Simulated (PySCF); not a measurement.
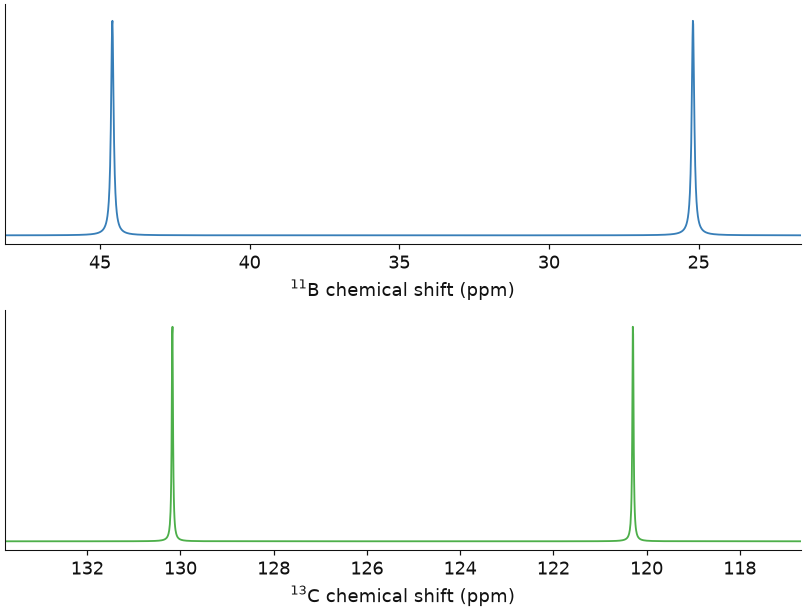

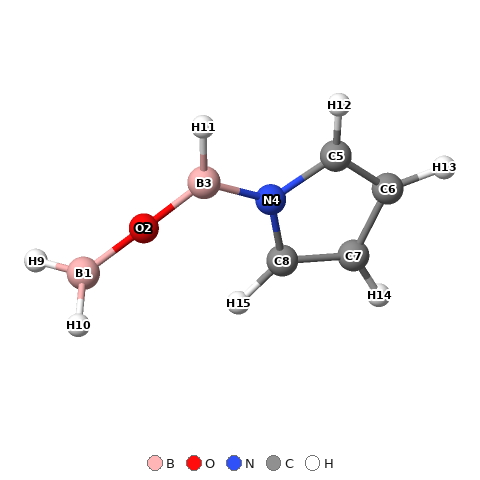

Spectrum and numbered structure of C₄H₇B₂NO, SMILES BOBn1cccc1. GIAO shifts, PBE0/pcSseg-1 (IEF-PCM water), PySCF, at a PBE0-D3(BJ)/def2-SVP geometry (no frequency check), against BF₃.OEt₂ for ¹¹B and TMS for ¹³C computed at the same level. fully decoupled, line heights follow the number of nuclei, widths are arbitrary (no quadrupolar broadening); values of one conformer, averaged over nuclei that symmetry, rotation about single bonds or inversion at nitrogen exchange, these motions taken as fast; other conformers aren't averaged in.

> Which atoms give which ¹¹B line?

| δ (ppm) | nuclei | atoms |
| --- | --- | --- |
| 44.6 | 1 | B1 |
| 25.2 | 1 | B3 |

> Which atoms give which ¹³C line?

| δ (ppm) | nuclei | atoms |
| --- | --- | --- |
| 130.2 | 2 | C5, C8 |
| 120.3 | 2 | C6, C7 |

Timing: the PBE0/pcSseg-1 NMR shielding run behind this (15 atoms in its input) took 38 s on one thread of Arm Neoverse N1, with a peak memory of 0.91 GiB. The host was shared, so the time is rough.
